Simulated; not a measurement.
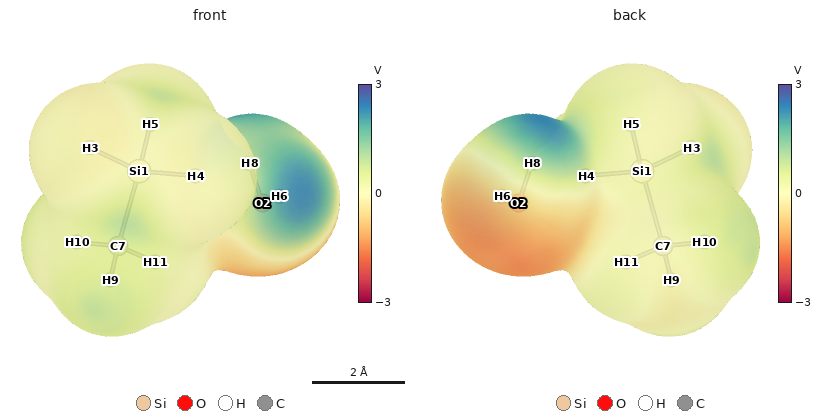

*CH₆Si···H₂O. The electrostatic potential painted on the density surface at 0.002 e/bohr³, seen from the front and from behind; red is negative and blue positive.*

The product side of a reaction path; geometry: PBE0-D4/def2-TZVP.

These are results of RKS PBE0-D4/def2-TZVPP, not measurements.

The calculation's input:

```
crystal:
  periodic: [false, false, false]
  atoms:
    - {symbol: Si, position_ang: [-1.060408, -0.402419, -0.029250]}
    - {symbol: O, position_ang: [1.386940, 1.480948, 1.316430]}
    - {symbol: H, position_ang: [-2.282957, -1.144381, -0.444115]}
    - {symbol: H, position_ang: [-0.742445, -0.811977, 1.368100]}
    - {symbol: H, position_ang: [-1.404813, 1.047740, -0.008367]}
    - {symbol: H, position_ang: [1.101665, 0.928970, 2.048827]}
    - {symbol: C, position_ang: [0.366614, -0.745532, -1.180255]}
    - {symbol: H, position_ang: [0.657467, 2.088292, 1.169717]}
    - {symbol: H, position_ang: [0.610900, -1.810072, -1.189399]}
    - {symbol: H, position_ang: [0.122550, -0.444756, -2.201517]}
    - {symbol: H, position_ang: [1.244387, -0.186812, -0.850171]}
basis:
  gaussian: {orbitals: def2-TZVPP}
hamiltonian: {xc: pbe0, dispersion: d4}
output: {orbitals: {seedname: orbitals}}
```

Command:

```sh
dft run in.yaml --threads 4 --pin off --events-out ev --progress --plain --max-ram 9574MiB
```

Which sites attract a positive test charge, and which a negative one?

A positive charge is drawn to the negative regions and a negative charge to the positive ones. The most negative region (about −1.5 V) lies over O2, the most positive (about +2.3 V) over H6 and H8. O2 is a likely acceptor of a hydrogen bond.

Cost: a run of the PBE0-D4/def2-TZVPP calculation behind this (11 atoms in its input) needed 1.6 s (wall time) on 4 threads of Arm Neoverse V1. The host was shared, and the program was a development build.
